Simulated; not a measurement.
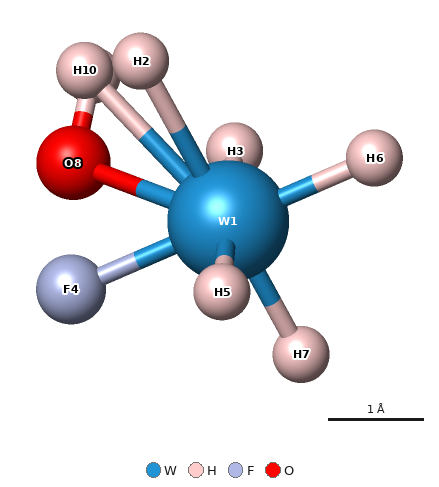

Fig. 1: The input geometry of the first run (ball-and-stick view, seen at a tilt; atoms are numbered from 1 in the order of the input). Sticks mark near contacts. Bond lengths as drawn: F–W 1.85 Å, H–O 1.01 Å, H–W 1.72 to 2.20 Å and O–W 2.24 Å.

# WH₇OF: a failed or faulty run and its cure

System: WH₇OF.
Method of the first run: RHF/def2-SVP.

The run did not end well. The input holds or restrains some coordinates. Text and figures count atoms from 1; the logs count them from 0 in places.

### Input, the first run
```yaml
crystal:
  periodic: [false, false, false]
  atoms:
    - { symbol: W, position_ang: [0.0, 0.0, 0.0] }
    - { symbol: H, position_ang: [0.0, 0.0, 2.07] }
    - { symbol: H, position_ang: [1.72, 0.0, 0.0] }
    - { symbol: F, position_ang: [0.0, 1.85, 0.0] }
    - { symbol: H, position_ang: [-1.72, 0.0, 0.0] }
    - { symbol: H, position_ang: [0.0, -1.72, 0.0] }
    - { symbol: H, position_ang: [0.0, 0.0, -1.72] }
    - { symbol: O, position_ang: [1.4721, 1.5335, 0.7063] }
    - { symbol: H, position_ang: [2.2027, 1.0805, 1.2365] }
    - { symbol: H, position_ang: [0.7317, 0.7622, 1.9256] }
basis:
  gaussian: { orbitals: def2-SVP }
hamiltonian:
  xc: hf
relax:
  f_tol: 0.15
  max_steps: 25
  restrain:
    - { distance: [0, 7], at: 3.14, k: 30.0 }
    - { distance: [9, 1], at: 1.86, k: 30.0 }
    - { distance: [0, 1], at: 1.72, k: 30.0 }
    - { distance: [9, 7], at: 1.01, k: 30.0 }
```

Launched with:
```bash
dft run input.yaml --threads 1 --pin off --max-ram 2048MiB --backend cpu --events-out ev --progress --plain --runs-dir out
```

Hardware: 1 thread of Arm Neoverse V1, 24 GiB of memory available, shared host.

### Output, shortened to warnings, some set-up lines, iterations and results (the first run)
```
Error: geometry relaxation did not converge after 25 steps: max|allowed force component| = 1.37e0 eV/Å without the restraints, 1.95e-1 eV/Å with the forces of `relax.restrain` added, the figure compared with `relax.f_tol` (threshold 1.5e-1). Raise `relax.max_steps` over both its present limit and 25, loosen `relax.f_tol`, or start from a geometry closer to equilibrium; or lower a very stiff …
[...]
mean field evaluation 1: about -6633.6835 eV, gradient 6.2e1 eV
mean field evaluation 2: about -6633.9325 eV, gradient 6.2e1 eV
mean field evaluation 4: about -6642.5812 eV, gradient 7.1e0 eV
mean field evaluation 8: about -6642.8224 eV, gradient 1.3e0 eV
mean field evaluation 16: about -6642.8638 eV, gradient 1.8e-2 eV
[... 28 lines ...]
relax step  22: F+E_penalty+E_count = -6653.13050455 eV  Δ(F+E_penalty+E_count) = -8.940e-3 eV  max|allowed force component| = 1.350e0 eV/Å  E_restraint = 0.03112260 eV  …
relax step  23: F+E_penalty+E_count = -6653.11873010 eV  Δ(F+E_penalty+E_count) = +1.177e-2 eV  max|allowed force component| = 1.489e0 eV/Å  E_restraint = 0.02831624 eV  …
relax step  24: F+E_penalty+E_count = -6653.13016655 eV  Δ(F+E_penalty+E_count) = +3.380e-4 eV  max|allowed force component| = 1.353e0 eV/Å  E_restraint = 0.02801612 eV  …
mean field evaluation 384: about -6653.1316 eV, gradient 2.2e-5 eV
relax step  25: F+E_penalty+E_count = -6653.13159598 eV  Δ(F+E_penalty+E_count) = -1.429e-3 eV  max|allowed force component| = 1.367e0 eV/Å  E_restraint = 0.02825399 eV  …
  distance W 0 - O 7 = 3.1208 Å
  distance H 9 - H 1 = 1.8763 Å
  distance W 0 - H 1 = 1.7184 Å
  distance H 9 - O 7 = 0.9747 Å
[...]
```

What should be changed in this input?

The run did not converge: “geometry relaxation did not converge after 25 steps: max|allowed force component| = 1.37e0 eV/Å without the restraints, 1.95e-1 eV/Å with the forces of `relax.restrain` added, the figure compared with `relax.f_tol` (threshold 1.5e-1). Raise `relax.max_steps` over both its present limit and 25, loosen `relax.f_tol`, or start from a geometry closer to equilibrium …” Its last values aren't those of a finished run.

A run of the same system that converges differs from this input as follows (lines with − go, lines with + come):
```diff
-    - { distance: [0, 7], at: 3.14, k: 30.0 }
-    - { distance: [9, 1], at: 1.86, k: 30.0 }
-    - { distance: [0, 1], at: 1.72, k: 30.0 }
-    - { distance: [9, 7], at: 1.01, k: 30.0 }
+    - { distance: [0, 7], at: 1.94, k: 30.0 }
+    - { distance: [9, 1], at: 0.66, k: 30.0 }
+    - { distance: [0, 1], at: 2.92, k: 30.0 }
+    - { distance: [9, 7], at: 2.21, k: 30.0 }
```

### Output, shortened to warnings, some set-up lines, iterations and results (the second run)
```
[...]
mean field evaluation 1: about -6633.6835 eV, gradient 6.2e1 eV
mean field evaluation 2: about -6633.9325 eV, gradient 6.2e1 eV
mean field evaluation 4: about -6642.5812 eV, gradient 7.1e0 eV
mean field evaluation 8: about -6642.8224 eV, gradient 1.3e0 eV
mean field evaluation 16: about -6642.8638 eV, gradient 1.8e-2 eV
[... 24 lines ...]
relax step  16: F+E_penalty+E_count = -6654.11689570 eV  Δ(F+E_penalty+E_count) = -1.938e-2 eV  max|allowed force component| = 1.056e0 eV/Å  E_restraint = 0.05865519 eV  …
relax step  17: F+E_penalty+E_count = -6654.13177429 eV  Δ(F+E_penalty+E_count) = -1.488e-2 eV  max|allowed force component| = 1.014e0 eV/Å  E_restraint = 0.06443126 eV  …
mean field evaluation 320: about -6654.1160 eV, gradient 1.7e-2 eV
relax step  18: F+E_penalty+E_count = -6654.11601980 eV  Δ(F+E_penalty+E_count) = +1.575e-2 eV  max|allowed force component| = 1.259e0 eV/Å  E_restraint = 0.05407237 eV  …
relax step  19: F+E_penalty+E_count = -6654.12704672 eV  Δ(F+E_penalty+E_count) = +4.728e-3 eV  max|allowed force component| = 1.240e0 eV/Å  E_restraint = 0.05548426 eV  …
  distance W 0 - O 7 = 1.9144 Å
  distance H 9 - H 1 = 0.7125 Å
  distance W 0 - H 1 = 2.9279 Å
  distance H 9 - O 7 = 2.2250 Å
1028 factors; integrals over basis functions are off by at most 5.2e-4 eV
mean field -6654.12704672 eV, -244.5346586378 hartree, gradient 1.9e-5 eV, S^2 0.000000; 1 other end points of the search recorded, 0 dependent functions left out
the calculation of the forces begins
reference -6654.12704672 eV, -244.5346586378 hartree; 19, 19 occupied and 76, 76 virtual orbitals, 1028 factors
Total energy: -6654.12704672 eV, -244.5346586378 hartree
Atom 0 at     0.115550     0.617790    -0.179546 Å, force     0.541840     0.413857     0.181268 eV/Å
Atom 1 at     0.311304    -0.542011     2.501724 Å, force    -0.826992    -1.239563     0.298339 eV/Å
Atom 2 at     1.354031    -0.487330    -0.152760 Å, force    -0.010073     0.023407     0.006777 eV/Å
Atom 3 at    -0.445873     1.823371    -1.509041 Å, force     0.011678    -0.023183     0.046093 eV/Å
Atom 4 at    -1.290998     0.332999     0.700392 Å, force    -0.013464    -0.021543     0.013351 eV/Å
Atom 5 at    -0.356979    -0.979280    -0.044256 Å, force    -0.048896     0.031390     0.031771 eV/Å
Atom 6 at     0.351091    -0.291043    -1.543710 Å, force     0.009223     0.031071     0.030846 eV/Å
Atom 7 at     1.356101     1.558090     0.934800 Å, force    -0.384101    -0.140642    -0.737376 eV/Å
Atom 8 at     2.281697     1.444669     1.085684 Å, force    -0.019631     0.017922     0.020960 eV/Å
Atom 9 at     0.730577     0.028945     2.425112 Å, force     0.740415     0.907284     0.107970 eV/Å
Dipole moment:     0.302822    -0.118470     0.337099 e Å
```

### The two runs side by side

| quantity | the first run | the second run |
| --- | --- | --- |
| outcome | not converged | converged |
| total energy (hartree) | – | −244.534659 |
| largest force (eV/Å) | – | 1.520 |
| basis functions | – | 95 |
| wall time (shared host) | 55 s | 50 s |
